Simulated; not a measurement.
# 1T-FeBrI bilayer (like faces together) in a perpendicular field, part 2 of 3

What dipole does a perpendicular field induce in the 1T-FeBrI bilayer (like faces together)? A positive field points along +c.

Plane-wave DFT, PBE-D3(BJ), built-in PAW.

So far. Step 2 (Relaxing the slab): The lattice constant a goes from 3.576 to 3.830 Å.

**3. Single point, field 0**

A sawtooth potential applies the field, turning back in the middle of the vacuum. With the dipole correction the typed value is the field outside the slab. The induced dipole is small, so the SCF threshold is tight.

The cell differs from the one that the last finished run ended in (c 49.594 → 27.377 Å).

input.yaml reads:

```yaml
crystal:
  lattice:
    - [3.8303111519, 0.0, 0.0]
    - [-1.915155576, 3.317146762, 0.0]
    - [0.0, 0.0, 27.3767021719]
  atoms:
    - { symbol: I, position: [0.6666666667, 0.3333333333, 0.3287466819], spin: 0.18 }
    - { symbol: Fe, position: [0.0, 0.0, 0.3904134357], spin: 3.42 }
    - { symbol: Br, position: [0.3333333333, 0.6666666667, 0.442618095], spin: 0.14 }
    - { symbol: I, position: [0.0, 0.0, 0.6712533181], spin: -0.18 }
    - { symbol: Fe, position: [0.3333333333, 0.6666666667, 0.6096185957], spin: -3.42 }
    - { symbol: Br, position: [0.6666666667, 0.3333333333, 0.5573609045], spin: -0.14 }
magnetization:
  spin_polarized: true
kpoints:
  mp_grid: { grid: [18, 18, 1] }
  band_path:
    path: [[0, 0, 0], [0.5, 0, 0], [0.33333333, 0.33333333, 0], [0, 0, 0]]
    npoints: 16
hamiltonian:
  xc: pbe
  dispersion: d3bj
scf:
  occupations: { method: fermi_dirac, width: 0.02585 }
  convergence: { dr2_threshold: 1.0e-10 }
efield:
  axis: 3
  dipole_correction: true
  ramp_position: 0.97
  ramp_width: 0.06
  amplitude: 0
output:
  dos: { projected: true, e_range: [-6, 5] }
  bader: true
  write_potential: true
  write_density: true
  volumetric_format: npy
  elf: true
```

On the command line:

```console
$ dft run input.yaml --threads 4 --pin off --max-ram 12288MiB --backend cpu --events-out ev --progress --plain --runs-dir out
```

Numbers of over 12 decimals in the logs are rounded to 6 here.

The log of the run:

```text
[...]
Crystal: 6 atoms, lattice volume = 347.840 Å³
Basis set: ecut = 420 eV, 6763 PW (Γ)
Bands: 53, of which v1, the nominal top of the filled ones, is band 40 counted from 1 (39 counted from 0)
Symmetry: 6 space group operations
k-points: 37 of 324 (time reversal used)
[...]
Starting moments: Σ|m| = 7.48 μB on 6 of 6 sites
[...]
SCF iter   1: F=—  HF=-29554.542591 eV  |F-HF|=—  |Δ(HF+E_count)|=         —  Δρ=1.52e-2 (↑1.52e-2 ↓1.52e-2)  dr2=7.93e-1  dr2_m=5.52e-1  M=0.000 μB ∫|m|=7.979 μB  β_m=0.30  ethr=9.47e-4  p=0.000 e·Å  D=5.28e-8 V/Å  ΔV_dip=-0.00 eV  dr2_dipole=1.19e-5  V_vac-E_F(+/−)=4.95/4.95 eV  ⟨swp⟩=3.6  Hψ=25318  notcnv=0  defer=3
[...]
efield: sawtooth ramp at fractional position 0.9700 (set: `efield.ramp_position`, or a place that a band, a saddle search or an elastic batch's reference lends), width 0.0600; the density the first Hamiltonian is built on has a dipole p = 0.000 e·Å; the dipole correction subtracts the counter field D = 5.28e-8 V/Å, which shifts the + side's vacuum level by -0.00 eV against the − side's; the planar-averaged density in the ramp window peaks in size at 1.7e-5 e/Å³
[...]
SCF iter   2: F=—  HF=-29555.343575 eV  |F-HF|=—  |Δ(HF+E_count)|=   8.01e-1  Δρ=1.02e-2 (↑1.02e-2 ↓1.02e-2)  dr2=1.16e-1  dr2_m=2.79e-1  M=0.001 μB ∫|m|=7.988 μB  β_m=0.48  ethr=9.47e-4  p=0.000 e·Å  D=6.23e-5 V/Å  ΔV_dip=-0.00 eV  dr2_dipole=2.58e-6  V_vac-E_F(+/−)=4.51/4.51 eV  ⟨swp⟩=4.2  Hψ=7996  notcnv=0  defer=154
density mixer auto → msr1: a metal under ldos (density of states about μ 1.19 of a free-electron gas's, 72 screened modes)
SCF iter   3: F=—  HF=-29556.179411 eV  |F-HF|=—  |Δ(HF+E_count)|=   8.36e-1  Δρ=3.97e-3 (↑3.95e-3 ↓3.97e-3)  dr2=6.76e-2  dr2_m=2.61e-2  M=0.002 μB ∫|m|=8.003 μB  β_m=0.63  ethr=1.45e-4  p=0.000 e·Å  D=1.15e-4 V/Å  ΔV_dip=-0.00 eV  dr2_dipole=4.44e-7  V_vac-E_F(+/−)=4.61/4.62 eV  ⟨swp⟩=3.5  Hψ=8170  notcnv=0  defer=460
[...]
SCF iter  16: F=-29556.276766 eV  HF=-29556.276766 eV  |F-HF|=8.37e-11  |Δ(HF+E_count)|=    0.00e0  Δρ=5.31e-8 (↑5.31e-8 ↓5.28e-8)  dr2=6.31e-11  dr2_m=5.11e-12  M=0.002 μB ∫|m|=8.020 μB  ethr=1.00e-12  p=0.000 e·Å  D=8.84e-5 V/Å  ΔV_dip=-0.00 eV  dr2_dipole=1.69e-11  V_vac-E_F(+/−)=4.79/4.79 eV  ⟨swp⟩=13.4  Hψ=17242  notcnv=0
[...]
SCF 1 converged in 16 iterations: F = -29556.276766 eV  dr2 = 6.31e-11
[...]
NSCF: frozen V_eff on 49 k-points
efield: sawtooth ramp at fractional position 0.9700 (kept from the solve that this one continues, or follows in the run), width 0.0600; the density the first Hamiltonian is built on has a dipole p = 0.000 e·Å; the dipole correction subtracts the counter field D = 8.84e-5 V/Å, which shifts the + side's vacuum level by -0.00 eV against the − side's; the planar-averaged density in the ramp window peaks in size at 1.5e-5 e/Å³
SCF converged after 16 iterations
Magnetization: 0.0016 μB (40.0008 up, 39.9992 down)
Absolute magnetization: 8.0195 μB (∫|ρ↑−ρ↓|, with the PAW one-centre terms)
[...]
Per-site moments (μB) at R_I (Å): [(0.179865, 1.147652), (3.423053, 1.086138), (0.142406, 1.086138), (-0.179570, 1.147432), (-3.422613, 1.086463), (-0.141402, 1.086463)]
Free energy (F): -29556.276766 eV
[...]
Internal energy: -29556.266568 eV  (E = F + TS)
E sigma→0 (E₀):  -29556.271667 eV
Entropy (-TS):   -0.010198 eV (-1.700 meV/atom)
Fermi energy:    1.009761 eV
Dipole field:    D = 0.000084 V/Å  (p = 0.000162 e·Å, saw-weighted, corrected)
Work function:   Φ+ = 4.7916 eV   Φ− = 4.7939 eV
Levels:          The Fermi level and band energies are counted from a zero that moves with the ramp; work functions are not
[...]
--- Band table (eV; the first three rows and the last of 74) ---
  k-point 0 ↑: bands = [... 36 lower, -0.1558, 0.6850, 0.6850, 0.7078, 0.7078, 1.2998, 2.5809, 2.5809, ... 9 higher]
  k-point 1 ↑: bands = [... 36 lower, -0.2252, 0.5308, 0.6596, 0.7363, 0.7598, 1.3393, 2.4887, 2.5612, ... 9 higher]
  k-point 2 ↑: bands = [... 36 lower, -0.3894, 0.1574, 0.5911, 0.7617, 0.8751, 1.4192, 2.3028, 2.5115, ... 9 higher]
  k-point 36 ↓: bands = [... 36 lower, -1.4933, -0.5249, -0.0485, 1.1412, 1.2153, 1.3657, 2.0675, 2.3896, ... 9 higher]
--- Bader charges: 6 sites ---
  site symbol  charge [e]  shift [e]    m [muB]
     0      I     -0.4181     0.0009     0.2944
     1     Fe      0.9648     0.0022     3.4905
     2     Br     -0.5467     0.0013     0.1996
     3      I     -0.4182     0.0009    -0.2940
     4     Fe      0.9648     0.0022    -3.4898
     5     Br     -0.5466     0.0013    -0.1990
  estimated error of the sums over rays = 4.0e-4 e
```

Wall time 66 s (4 threads of Intel Xeon Platinum 8488C (Sapphire Rapids), shared host); peak memory 1.8 GiB; 4.3 min of CPU time.

The column dr2 measures how far the density is from self-consistency, as an energy; F and HF (Harris–Foulkes) agree once it is small.

This step gave:

```
energy at zero smearing   : -29556.2717 eV
site moments              : 0.1799, 3.423, 0.1424, -0.1796, -3.423, -0.1414 μB
work function, upper face : 4.792 eV
dipole along the normal   : 1.62e-4 e·Å
```

Running mean over a fixed 2.7 Å (it still follows the layers) of the planar mean; the ramp of the sawtooth is left out. Table of electron's electrostatic potential energy less the Fermi level by z:

| z (Å) | electron's electrostatic potential energy less the Fermi level (eV) |
| --- | --- |
| 4 | 4.79 |
| 6 | 4.73 |
| 8 | 1.00 |
| 10 | -4.41 |
| 12 | -4.54 |
| 14 | 0.288 |
| 16 | -6.35 |
| 18 | -3.38 |
| 20 | 2.70 |
| 22 | 4.78 |
| 24 | 4.79 |

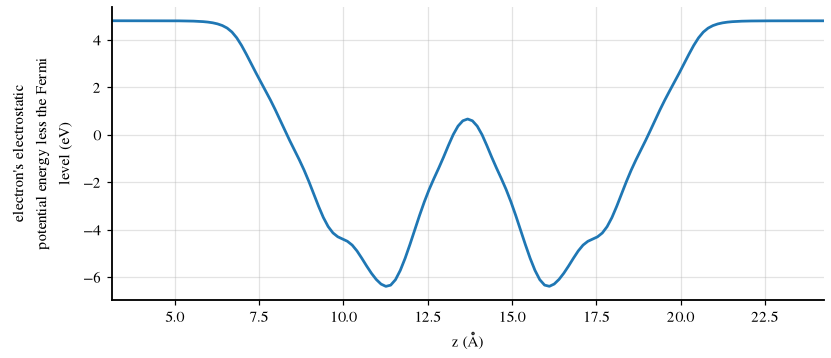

Electron's electrostatic potential energy less the Fermi level, plotted against z.

The density of states has structure finer than the step of the table below, so its rows give means over 0.5 eV, whole bins alone (the curve runs from -6 to 1.99 eV). Peaks (eV: height): total -4.92: 30.3, -4.32: 28.2, -3.02: 20.3, -2.77: 16.4, -1.01: 16.7, 0.20: 28.5, 0.53: 33.0; up -4.92: 19.0, -4.37: 10.1, -4.32: 17.1, -3.08: 10.4, -1.01: 8.55, 0.20: 14.1, 0.53: 18.2; down -4.92: 11.3, -4.32: 11.1, -3.27: 8.20, -3.02: 11.6, -1.01: 8.19, 0.20: 14.4, 0.53: 14.8.

The density of states by energy, zero at the Fermi level; means over each step; values in states/eV a cell:

| energy (eV) | total | up | down |
| --- | --- | --- | --- |
| -5.5 | 3.56 | 1.82 | 1.75 |
| -5.0 | 7.43 | 3.85 | 3.58 |
| -4.5 | 9.18 | 4.56 | 4.61 |
| -4.0 | 5.27 | 2.73 | 2.54 |
| -3.5 | 8.80 | 4.35 | 4.45 |
| -3.0 | 11.5 | 5.89 | 5.64 |
| -2.5 | 9.86 | 4.88 | 4.98 |
| -2.0 | 3.91 | 1.98 | 1.93 |
| -1.5 | 3.10 | 1.56 | 1.54 |
| -1.0 | 4.31 | 2.13 | 2.18 |
| -0.5 | 2.75 | 1.38 | 1.37 |
| 0.0 | 6.74 | 3.36 | 3.38 |
| 0.5 | 4.44 | 2.32 | 2.12 |
| 1.0 | 2.95 | 1.47 | 1.48 |
| 1.5 | 4.65 | 2.34 | 2.31 |

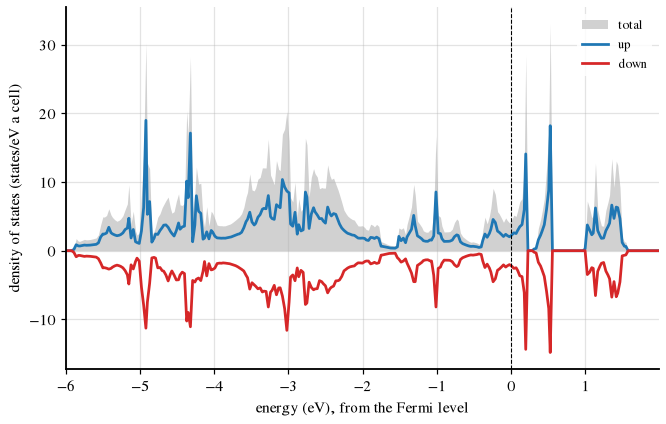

Density of states against energy. Down spins are drawn negative.

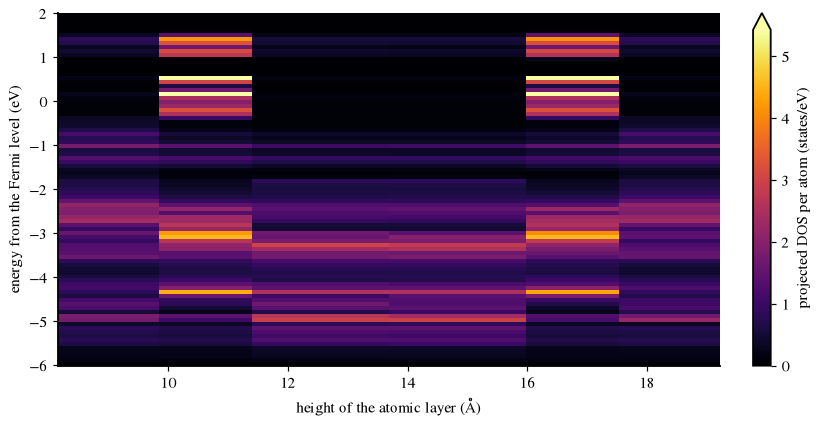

Projected DOS per atom over height of the atomic layer and energy from the Fermi level. Layers: I Fe Br Br Fe I from below.

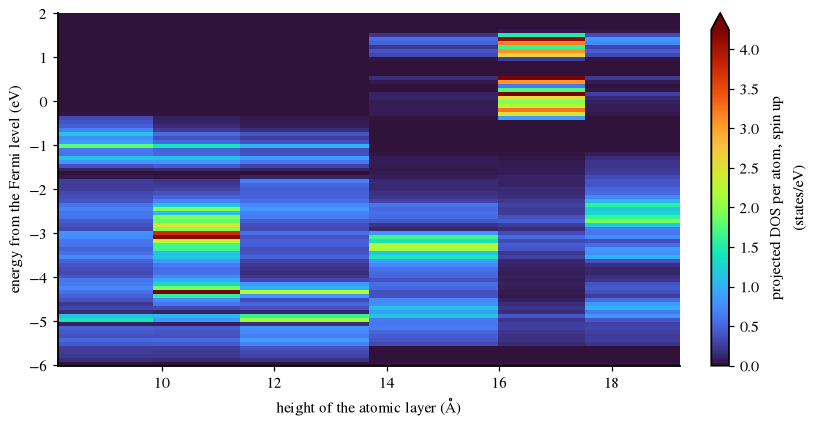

Projected DOS per atom, spin up over height of the atomic layer and energy from the Fermi level. Layers: I Fe Br Br Fe I from below.

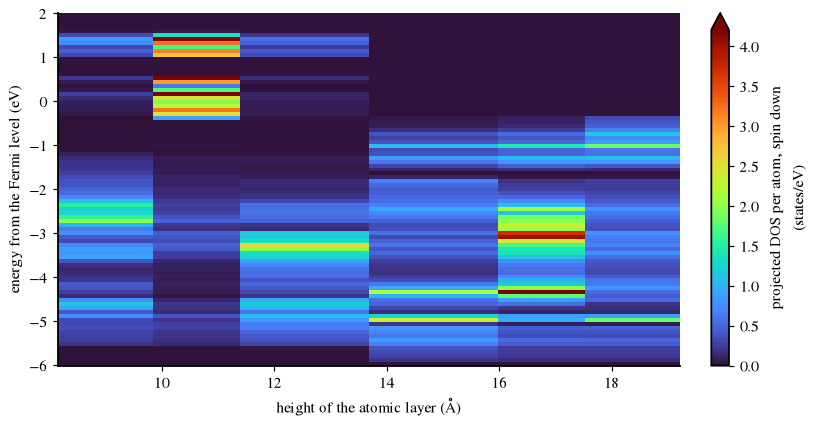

Projected DOS per atom, spin down over height of the atomic layer and energy from the Fermi level. Layers: I Fe Br Br Fe I from below.

Deep bands are left out, so band numbers here count from the lowest band kept and differ from the log's. Electronic bands along the path, in eV, zero at the Fermi level; # counts the bands kept:

| point | up #16 | up #18 | up #19 | up #20 | down #16 | down #18 | down #19 | down #20 |
| --- | --- | --- | --- | --- | --- | --- | --- | --- |
| Γ | -0.32 | -0.30 | -0.30 | 0.29 | -0.32 | -0.30 | -0.30 | 0.29 |
| M | -1.03 | -0.39 | 0.21 | 0.50 | -1.02 | -0.39 | 0.21 | 0.50 |
| K | -1.53 | 0.13 | 0.21 | 0.36 | -1.53 | 0.13 | 0.21 | 0.36 |
| Γ | -0.32 | -0.30 | -0.30 | 0.29 | -0.32 | -0.30 | -0.30 | 0.29 |

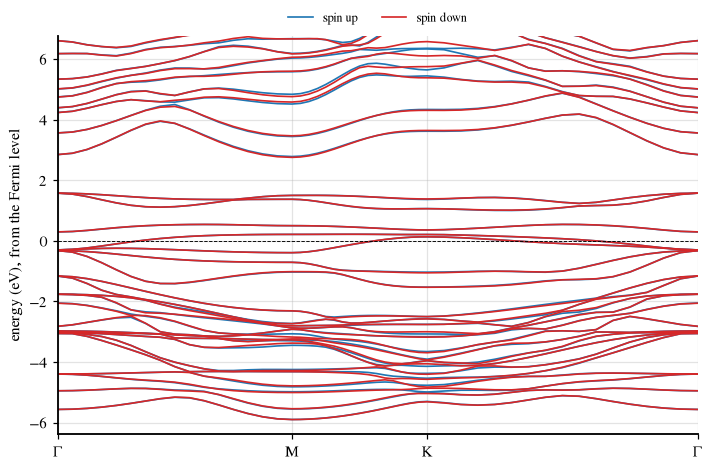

Electronic bands along the path; the two colours are the two spins.

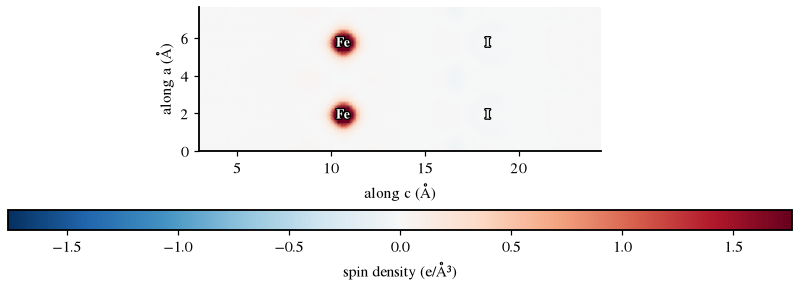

Spin density in the ca plane at fractional y = 0.000, with atoms of Fe and I within 0.2 Å of it. The map starts off the cell's origin, so that atoms lie inside it. The far vacuum is left out of the map.

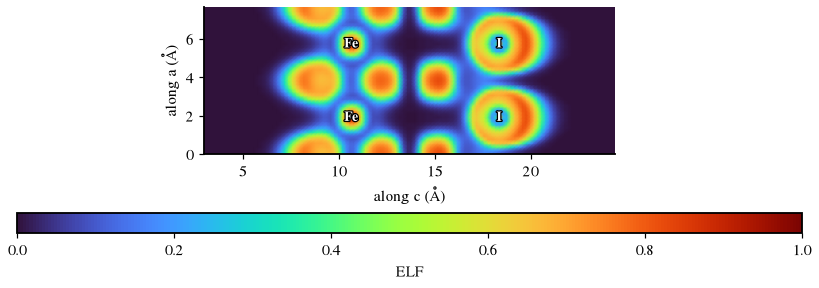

ELF in the ca plane at fractional y = 0.000, with atoms of Fe and I within 0.2 Å of it. It is the smooth field of the valence electrons, not physical close to the nuclei. The map starts off the cell's origin, so that atoms lie inside it. The far vacuum is left out of the map.

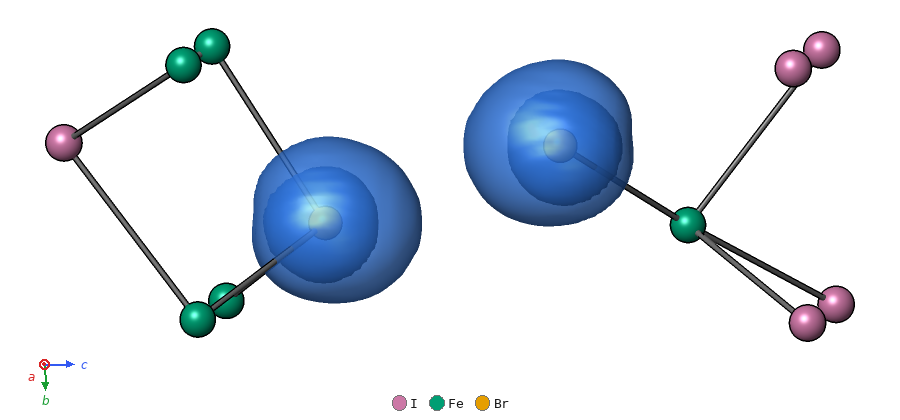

Surface of ELF = 0.83. Bonds to atoms that aren't drawn are left out.

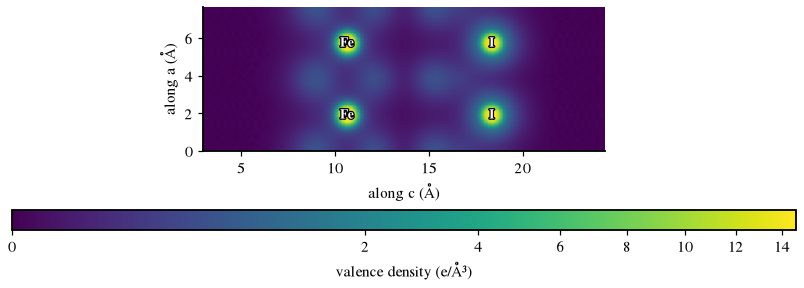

Valence density in the ca plane at fractional y = 0.000, with atoms of Fe and I within 0.2 Å of it. It is the smooth field of the valence electrons, not physical close to the nuclei. The map starts off the cell's origin, so that atoms lie inside it. The colour scale is stretched toward low values. The far vacuum is left out of the map.

The work function of the upper face is 4.79 eV.

**4. Single point, field 0.03 V/Å**

input.yaml: that of step 3 with these lines changed.

```diff
@@ -30,6 +30,4 @@
   ramp_width: 0.06
-  amplitude: 0
+  amplitude: 0.03
 output:
-  dos: { projected: true, e_range: [-6, 5] }
-  bader: true
   write_potential: true
@@ -37,2 +35 @@
   volumetric_format: npy
-  elf: true
```

The log of the run:

```text
[...]
Crystal: 6 atoms, lattice volume = 347.840 Å³
Basis set: ecut = 420 eV, 6763 PW (Γ)
Bands: 53, of which v1, the nominal top of the filled ones, is band 40 counted from 1 (39 counted from 0)
Symmetry: 6 space group operations
k-points: 37 of 324 (time reversal used)
[...]
Starting moments: Σ|m| = 7.48 μB on 6 of 6 sites
[...]
k-point 1 ↑: bands = [... 36 lower, -0.2215, 0.5276, 0.6564, 0.7371, 0.7605, 1.3398, 2.4894, 2.5620, ... 9 higher]
  k-point 2 ↑: bands = [... 36 lower, -0.3858, 0.1545, 0.5878, 0.7624, 0.8760, 1.4198, 2.3034, 2.5122, ... 9 higher]
  k-point 36 ↓: bands = [... 36 lower, -1.4946, -0.5231, -0.0458, 1.1405, 1.2142, 1.3654, 2.0674, 2.3892, ... 9 higher]
[key lines of the parts left out:]
SCF converged after 14 iterations
Magnetization: -0.0023 μB (39.9988 up, 40.0012 down)
Free energy (F): -29556.277136 eV
Fermi energy:    1.009733 eV
Dipole field:    D = 0.012750 V/Å  (p = 0.024508 e·Å, saw-weighted, corrected)
```

The job ended after 54 s (4 threads; peak memory 1.8 GiB; 3.5 min of CPU time).

The dipole is 0.0245 e·Å.

**5. Single point, field -0.03 V/Å**

input.yaml: that of step 4 with these lines changed.

```diff
@@ -30,3 +30,3 @@
   ramp_width: 0.06
-  amplitude: 0.03
+  amplitude: -0.03
 output:
```

The log of the run:

```text
[...]
Crystal: 6 atoms, lattice volume = 347.840 Å³
Basis set: ecut = 420 eV, 6763 PW (Γ)
Bands: 53, of which v1, the nominal top of the filled ones, is band 40 counted from 1 (39 counted from 0)
Symmetry: 6 space group operations
k-points: 37 of 324 (time reversal used)
[...]
Starting moments: Σ|m| = 7.48 μB on 6 of 6 sites
[...]
k-point 1 ↑: bands = [... 36 lower, -0.2291, 0.5340, 0.6628, 0.7355, 0.7590, 1.3388, 2.4878, 2.5603, ... 9 higher]
  k-point 2 ↑: bands = [... 36 lower, -0.3932, 0.1604, 0.5942, 0.7609, 0.8742, 1.4186, 2.3021, 2.5107, ... 9 higher]
  k-point 36 ↓: bands = [... 36 lower, -1.4920, -0.5266, -0.0512, 1.1418, 1.2162, 1.3658, 2.0676, 2.3899, ... 9 higher]
[key lines of the parts left out:]
SCF converged after 16 iterations
Magnetization: 0.0056 μB (40.0028 up, 39.9972 down)
Free energy (F): -29556.277126 eV
Fermi energy:    1.009722 eV
Dipole field:    D = -0.012572 V/Å  (p = -0.024167 e·Å, saw-weighted, corrected)
```

Run time: 56 s. Hardware: 4 threads; peak memory 1.8 GiB.

The dipole is -0.0242 e·Å.

**6. Atoms held, field 0.15 V/Å**

input.yaml: that of step 5 with these lines changed.

```diff
@@ -28,5 +28,5 @@
   dipole_correction: true
-  ramp_position: 0.97
-  ramp_width: 0.06
-  amplitude: -0.03
+  ramp_position: 0.9668
+  ramp_width: 0.0665
+  amplitude: 0.15
 output:
```

The log of the run:

```text
[...]
Crystal: 6 atoms, lattice volume = 347.840 Å³
Basis set: ecut = 420 eV, 6763 PW (Γ)
Bands: 53, of which v1, the nominal top of the filled ones, is band 40 counted from 1 (39 counted from 0)
Symmetry: 6 space group operations
k-points: 37 of 324 (time reversal used)
[...]
Starting moments: Σ|m| = 7.48 μB on 6 of 6 sites
[...]
k-point 1 ↑: bands = [... 36 lower, -0.2073, 0.5140, 0.6426, 0.7393, 0.7628, 1.3408, 2.4918, 2.5645, ... 9 higher]
  k-point 2 ↑: bands = [... 36 lower, -0.3719, 0.1419, 0.5742, 0.7648, 0.8789, 1.4213, 2.3052, 2.5144, ... 9 higher]
  k-point 36 ↓: bands = [... 36 lower, -1.5007, -0.5170, -0.0358, 1.1369, 1.2094, 1.3638, 2.0662, 2.3870, ... 9 higher]
[key lines of the parts left out:]
SCF converged after 16 iterations
Magnetization: -0.0182 μB (39.9909 up, 40.0091 down)
Free energy (F): -29556.285916 eV
Fermi energy:    1.008854 eV
Dipole field:    D = 0.063375 V/Å  (p = 0.121824 e·Å, saw-weighted, corrected)
```

Elapsed: 57 s, on 4 threads; peak memory 1.8 GiB.

The dipole is 0.122 e·Å.

(Part 2 of 3 ends here.)

[Logs are printed without paths, hosts, clocks, repeated set-up lines and the standing remarks that a program may print on its own settings, such as how far it seeks lower states.]

[Hosts, paths, dates, database ids (printed as entryN), source tags and the programs' standing remarks are cut or masked in the printed files.]

[Maps of the electrostatic potential energy from the program leave out the sawtooth potential of an applied field or a dipole correction, so their vacuum need not be flat; planar profiles and work functions include it.]
